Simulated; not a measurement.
# The band structure of 1T-BiTeBr monolayer

1T-BiTeBr monolayer; a = 4.271 Å in the plane. The bands below were calculated with the PBE functional (a plane-wave cutoff of 420 eV and 12 × 12 × 1 k-points). Zero is the top of the valence band.

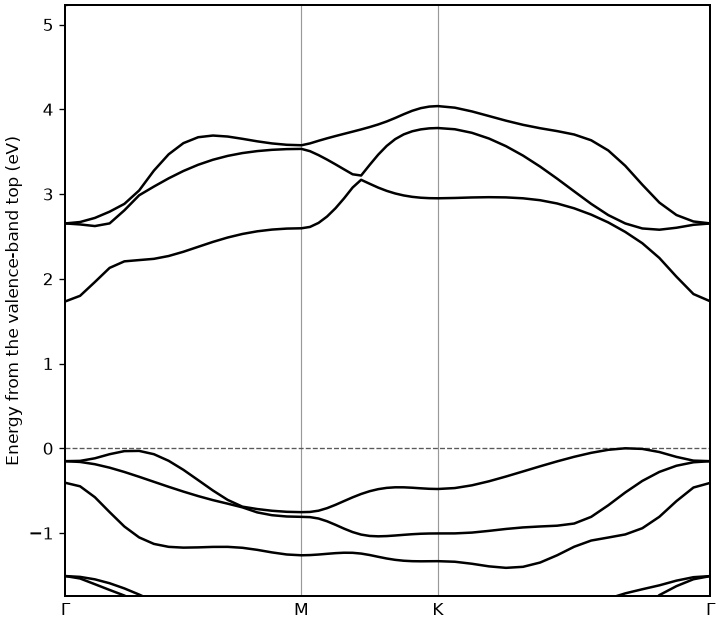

On the lines shown, the highest filled state is between Γ and K (about 31 % of the way from Γ), the lowest empty one at Γ. The gap between them is 1.73 eV and indirect; the smallest vertical gap is 1.89 eV, at Γ. Gaps from PBE tend to fall short of measured ones, often by a third or more. Spin–orbit coupling is left out.

```
point  highest filled (eV)  lowest empty (eV)  difference (eV)
    Γ                −0.15               1.73             1.89
    M                −0.75               2.60             3.35
    K                −0.48               2.95             3.43
```

Measured cost: 16 s on 2 threads of Arm Neoverse V2, shared host (SCF, bands and DOS, PBE-D3(BJ), BiTeBr, 3 atoms, k-mesh 12×12×1, cutoff 420 eV).
